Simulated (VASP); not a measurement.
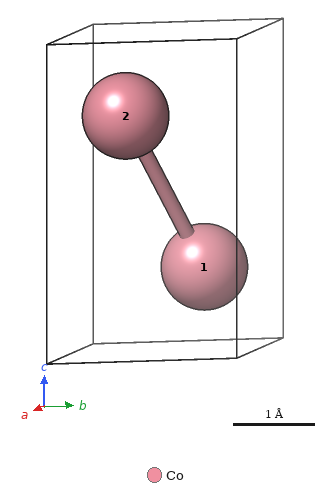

Fig. 1: The input geometry (ball-and-stick view of the cell of the calculation, seen slightly off an axis; atoms are numbered from 1 in the order of the input). Near neighbours in the crystal (not all of them lie inside the picture): Co has 12 Co at 2.45 to 2.47 Å.

**Co: potential calculation (part 1 of 2)**

Co (P6₃/mmc, 2 atoms in the cell), computed with Kohn-Sham DFT of a periodic cell, r2SCAN with rVV10, VASP PAW PBE potentials, recommended, spin-polarised (VASP 6.6.1).

The structure was built on a prototype by a generator; it need not be a known phase. It belongs to a series of runs on one base structure; here: ladder = r2scan-rvv10.

OSZICAR:
```
N       E                     dE             d eps       ncg     rms          rms(c)
DAV:   1     0.687140785037E+02    0.68714E+02   -0.86528E+03 16192   0.166E+03
DAV:   2    -0.286852845518E+02   -0.97399E+02   -0.90509E+02 15882   0.264E+02
DAV:   3    -0.311304285073E+02   -0.24451E+01   -0.23944E+01 18738   0.597E+01
DAV:   4    -0.311703435440E+02   -0.39915E-01   -0.39906E-01 23395   0.571E+00
DAV:   5    -0.311706312020E+02   -0.28766E-03   -0.28765E-03 19272   0.500E-01    0.181E+01
DAV:   6    -0.267956929996E+02    0.43749E+01   -0.23766E+01 17688   0.102E+02    0.103E+01
DAV:   7    -0.260201218090E+02    0.77557E+00   -0.27947E+00 18899   0.335E+01    0.541E+00
DAV:   8    -0.260426021255E+02   -0.22480E-01   -0.85887E-02 21961   0.288E+00    0.218E+00
DAV:   9    -0.260207624519E+02    0.21840E-01   -0.19075E-02 20705   0.217E+00    0.733E-01
DAV:  10    -0.260183211168E+02    0.24413E-02   -0.82759E-03 21085   0.160E+00    0.110E-01
DAV:  11    -0.260183552147E+02   -0.34098E-04   -0.50531E-04 20571   0.300E-01    0.125E-01
DAV:  12    -0.260183979512E+02   -0.42737E-04   -0.29145E-05 20957   0.797E-02    0.730E-02
DAV:  13    -0.260184208070E+02   -0.22856E-04   -0.54940E-05 20847   0.121E-01    0.142E-02
DAV:  14    -0.260184231327E+02   -0.23257E-05   -0.41621E-06 18873   0.304E-02    0.352E-03
DAV:  15    -0.260184229747E+02    0.15798E-06   -0.12111E-07 15302   0.437E-03    0.154E-03
DAV:  16    -0.260184228393E+02    0.13541E-06   -0.10579E-07 11718   0.446E-03    0.993E-04
DAV:  17    -0.260184226469E+02    0.19245E-06   -0.34412E-08  8606   0.213E-03    0.247E-04
DAV:  18    -0.260184224458E+02    0.20104E-06   -0.50227E-09  8494   0.844E-04    0.180E-04
DAV:  19    -0.260184224797E+02   -0.33898E-07   -0.10922E-09  8410   0.423E-04
   1 F= -.26018422E+02 E0= -.26018440E+02  d E =0.529712E-04  mag=     3.4889
```

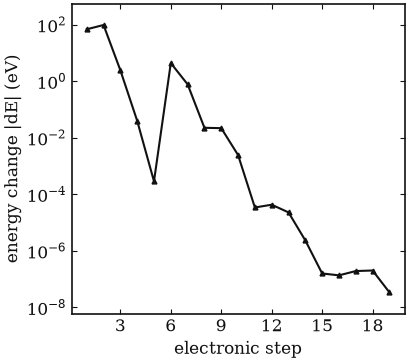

Fig. 2: Convergence of the self-consistent field: energy change |dE| against the electronic step. It takes 19 electronic steps. The density is held fixed in the first few steps, and dE rises again when its update begins.

Parts of OUTCAR:
```
BPARAM = 11.95
   EDIFF = 1E-7
   ENCUT = 520
   ISIF = 2
   ISMEAR = 1
   ISPIN = 2
   IVDW_NL = 2
   LASPH = True
   LORBIT = 11
   LREAL = False
   METAGGA = R2SCAN
   NELM = 100
   PREC = Accurate

 ion  position               nearest neighbor table
   1  0.333  0.667  0.250-   2 2.45   2 2.45   2 2.45   2 2.45   2 2.45   2 2.45
   2  0.667  0.333  0.750-   1 2.45   1 2.45   1 2.45   1 2.45   1 2.45   1 2.45

  LATTYP: Found a hexagonal cell.
 ALAT       =     2.4663256189
 C/A-ratio  =     1.6216862104

  Lattice vectors:

 A1 = (   2.4663256189,   0.0000000000,   0.0000000000)
 A2 = (  -1.2331628095,   2.1359006367,   0.0000000000)
 A3 = (   0.0000000000,   0.0000000000,   3.9996062465)

Analysis of symmetry for initial positions (statically):
=====================================================================
 Subroutine PRICEL returns:
 Original cell was already a primitive cell.

 Routine SETGRP: Setting up the symmetry group for a
 hexagonal supercell.

 Subroutine GETGRP returns: Found 24 space group operations
 (whereof 12 operations were pure point group operations)
 out of a pool of 24 trial point group operations.

The static configuration has the point symmetry D_3d.
 The point group associated with its full space group is D_6h.

Analysis of symmetry for dynamics (positions and initial velocities):
=====================================================================
 Subroutine PRICEL returns:
 Original cell was already a primitive cell.

 Routine SETGRP: Setting up the symmetry group for a
 hexagonal supercell.

 Subroutine GETGRP returns: Found 24 space group operations
 (whereof 12 operations were pure point group operations)
 out of a pool of 24 trial point group operations.

The dynamic configuration has the point symmetry D_3d.
 The point group associated with its full space group is D_6h.

Analysis of structural, dynamic, and magnetic symmetry:
=====================================================================
 Subroutine PRICEL returns:
 Original cell was already a primitive cell.

 Routine SETGRP: Setting up the symmetry group for a
 hexagonal supercell.

 Subroutine GETGRP returns: Found 24 space group operations
 (whereof 12 operations were pure point group operations)
 out of a pool of 24 trial point group operations.

The overall configuration has the point symmetry D_3d.
 The point group associated with its full space group is D_6h.

 Subroutine INISYM returns: Found 24 space group operations
 (whereof 12 operations are pure point group operations),
 and found     1 'primitive' translations

----------------------------------------------------------------------------------------

                                     Primitive cell

  volume of cell :      21.0692

  direct lattice vectors                    reciprocal lattice vectors
     2.466325619  0.000000000  0.000000000     0.405461466  0.234093287  0.000000000
    -1.233162810  2.135900637  0.000000000     0.000000000  0.468186573  0.000000000
     0.000000000  0.000000000  3.999606246     0.000000000  0.000000000  0.250024612

  length of vectors
     2.466325619  2.466325616  3.999606246     0.468186573  0.468186573  0.250024612

  position of ions in fractional coordinates (direct lattice)
     0.333333330  0.666666670  0.250000000
     0.666666670  0.333333330  0.750000000

  ion indices of the primitive-cell ions
   primitive index   ion index
                 1           1
                 2           2

----------------------------------------------------------------------------------------

 KPOINTS: k-points

Automatic generation of k-mesh.
 Grid dimensions read from file:
 generate k-points for:   20   20   10

 Generating k-lattice:

  Cartesian coordinates                     Fractional coordinates (reciprocal lattice)
     0.020273073  0.011704664  0.000000000     0.050000000  0.000000000  0.000000000
     0.000000000  0.023409329  0.000000000     0.000000000  0.050000000  0.000000000
     0.000000000  0.000000000  0.025002461     0.000000000  0.000000000  0.100000000

  Length of vectors
     0.023409329  0.023409329  0.025002461

  Shift w.r.t. Gamma in fractional coordinates (k-lattice)
     0.000000000  0.000000000  0.000000000

 Subroutine IBZKPT returns following result:
 ===========================================

 Found    264 irreducible k-points:

 Following reciprocal coordinates:
            Coordinates               Weight
  0.000000  0.000000  0.000000      1.000000
  0.050000  0.000000  0.000000      6.000000
  0.100000  0.000000  0.000000      6.000000
  0.150000  0.000000  0.000000      6.000000
  0.200000  0.000000  0.000000      6.000000
  0.250000  0.000000  0.000000      6.000000
  0.300000  0.000000  0.000000      6.000000
  0.350000  0.000000  0.000000      6.000000
  0.400000  0.000000  0.000000      6.000000
  0.450000 -0.000000  0.000000      6.000000
  0.500000  0.000000  0.000000      3.000000
  0.050000  0.050000  0.000000      6.000000
  0.100000  0.050000  0.000000     12.000000
  0.150000  0.050000  0.000000     12.000000
  0.200000  0.050000  0.000000     12.000000
  0.250000  0.050000  0.000000     12.000000
  0.300000  0.050000  0.000000     12.000000
  0.350000  0.050000  0.000000     12.000000
  0.400000  0.050000  0.000000     12.000000
  0.450000  0.050000  0.000000     12.000000
  0.100000  0.100000  0.000000      6.000000
  0.150000  0.100000  0.000000     12.000000
  0.200000  0.100000  0.000000     12.000000
  0.250000  0.100000  0.000000     12.000000
 [... further k-points ...]
   k-points           NKPTS =    264   k-points in BZ     NKDIM =    264   number of bands    NBANDS=     15
   number of dos      NEDOS =    301   number of ions     NIONS =      2
   total plane-waves  NPLWV =   9720
   dimension x,y,z NGX =    18 NGY =   18 NGZ =   30
   dimension x,y,z NGXF=    36 NGYF=   36 NGZF=   60
   ions per type =               2
   NGX,Y,Z   is equivalent  to a cutoff of  12.13, 12.13, 12.47 a.u.
   NGXF,Y,Z  is equivalent  to a cutoff of  24.27, 24.27, 24.94 a.u.
 SYSTEM =  unknown system
   PREC   = accura    normal or accurate (medium, high low for compatibility)
   ISTART =      0    job   : 0-new  1-cont  2-samecut
   ICHARG =      2    charge: 1-file 2-atom 10-const
   ISPIN  =      2    spin polarized calculation?
   LNONCOLLINEAR =      F non collinear calculations
   LSORBIT =      F    spin-orbit coupling
   LASPH  =      T    aspherical Exc in radial PAW
   ENCUT  =  520.0 eV  38.22 Ry    6.18 a.u.   4.59  4.59  7.44*2*pi/ulx,y,z
   NELM   =    100;   NELMIN=  2; NELMDL= -5     # of ELM steps
   EDIFF  = 0.1E-06   stopping-criterion for ELM
   LREAL  =      F    real-space projection
   EDIFFG = 0.1E-05   stopping-criterion for IOM
   NSW    =      0    number of steps for IOM
   IBRION =     -1    ionic relax: 0-MD 1-quasi-New 2-CG
   NFREE  =      0    steps in history (QN), initial steepest desc. (CG)
   ISIF   =      2    stress and relaxation
   ISYM   =      2    0-nonsym 1-usesym 2-fastsym
   POTIM  = 0.5000    time-step for ionic-motion
   TEBEG  =    0.0;   TEEND  =   0.0 temperature during run
   PSTRESS=    0.0 pullay stress
   NELECT =      18.0000    total number of electrons
   NUPDOWN=      -1.0000    fix difference up-down
   EMIN   =  10.00;   EMAX   =-10.00  energy-range for DOS
   EFERMI =   0.00;   METHOD = LEGACY
   ISMEAR =     1;   SIGMA  =   0.10  broadening in eV -4-tet -1-fermi 0-gaus
   EFERMI_NEDOS =   21; number of points for ismear=-14 and -15
   IALGO  =     38    algorithm
   IMIX   =      4    mixing-type and parameters
     AMIX     =   0.40;   BMIX     =  1.00
     AMIX_MAG =   1.60;   BMIX_MAG =  1.00
  volume/ion in A,a.u.               =      10.53        71.09
  Fermi-wavevector in a.u.,A,eV,Ry     =   1.553398  2.935497 32.831479  2.413046
  Thomas-Fermi vector in A             =   2.657635
   LORBIT       =     11    0 simple, 1 ext, 2 COOP (PROOUT), +10 PAW based schemes
   METAGGA = R2SCAN    functional components
   LHFCALC =     F    Hartree Fock is set to
   AEXX    =    0.0000 exact exchange contribution
   IVDW_NL    =     2    kernel type
   BPARAM     =11.9500
   IVDW    =     0    specifies the selected vdW correction
   LEPSILON=     F    determine dielectric tensor
   LRPA    =     F    only Hartree local field effects (RPA)
 spin polarized calculation
 Methfessel and Paxton  Order N= 1 SIGMA  =   0.10
  energy-cutoff  :      520.00
  volume of cell :       21.07
 maximum number of plane-waves:       580
   NGX =  9   NGY =  9   NGZ = 15

 number of electron      17.9999981 magnetization       3.4889220

 Free energy of the ion-electron system (eV)
  ---------------------------------------------------
  ext. energy  EPLUGINS =         0.00000000
  ---------------------------------------------------
  free energy    TOTEN  =       -26.01842248 eV

  energy without entropy =      -26.01847545  energy(sigma->0) =      -26.01844014

 E-fermi :  10.7236     XC(G=0): -14.9046     alpha+bet :-18.2583

 val. band max:       10.7217726272   @ k =   0.0000   0.0000   0.0000
 cond. band min:      10.7280546449   @ k =   0.1500   0.1000   0.0000
 fundamental gap:      0.0062820177
 Fermi energy:        10.7236351741

 spin component 1
```

Run time: the VASP run behind this (2 atoms in its input) took 7.7 min on one MPI rank of AMD EPYC 9R45 (Zen 5). Command: `mpirun -np 1 vasp_std > vasp.out`. The host was shared with other jobs, which can slow a run.
